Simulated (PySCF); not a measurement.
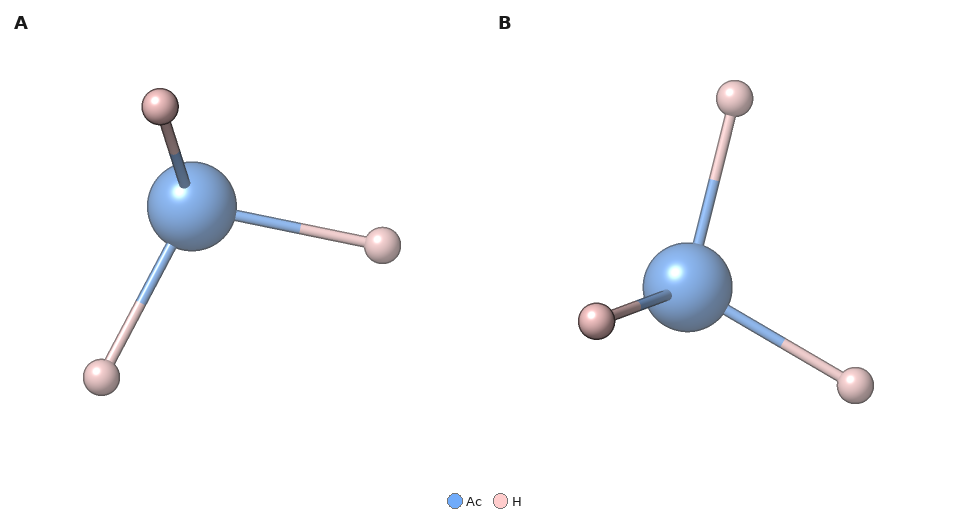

Depth is shown by fading: the farther an atom, the more it takes the colour of the background. The species is neutral and a spin singlet. Computed geometry: PBE0/RSC97/def2-TZVP with core potentials optimisation.

Are A and B the same structure? If not, how do they differ?

Yes. They are the same structure, AcH3, seen from two directions. With point group C3v it is achiral, so its mirror image would be the same too.

The search tried a few shapes and spins; others may lie lower.

Time and hardware: the calculation behind this (4 atoms in its input) took 23 s on 4 threads (processor not recorded).
